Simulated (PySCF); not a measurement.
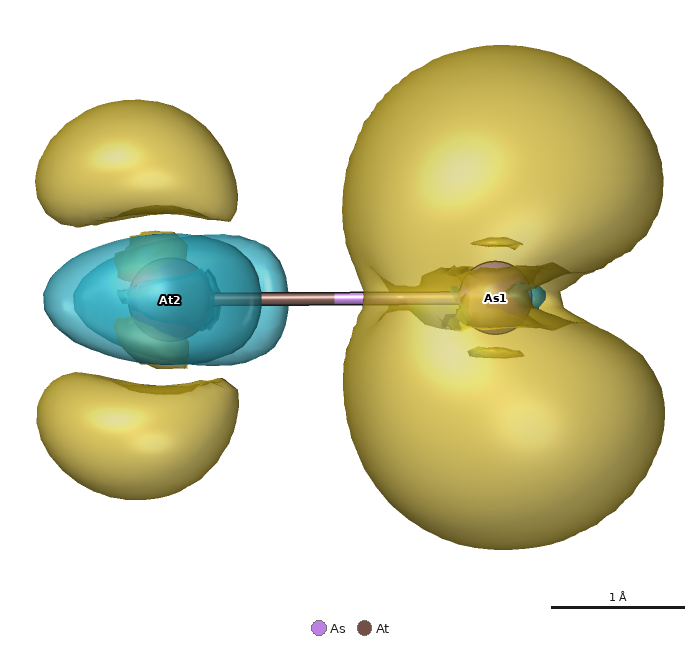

AsAt (charge +1, doublet). Isosurfaces of the spin density (α minus β) at +0.015 (yellow) and −0.015 e/Å³ (cyan), seen from one side.

Core potentials replace the inner electrons of At.

The calculation used PySCF, PBE0/def2-SVP, non-relativistic Hamiltonian with scalar-relativistic core potentials where named, at a bond length of 2.487 Å.

```yaml
atoms:
  - { symbol: As, position_ang: [0.0000, 0.0000, -1.8330] }
  - { symbol: At, position_ang: [0.0000, 0.0000, 0.6540] }
```

### Which atoms carry the spin?

The unpaired spin (1 electron) lies mostly on As1 (about 0.9), in electrons by Hirshfeld's partition.
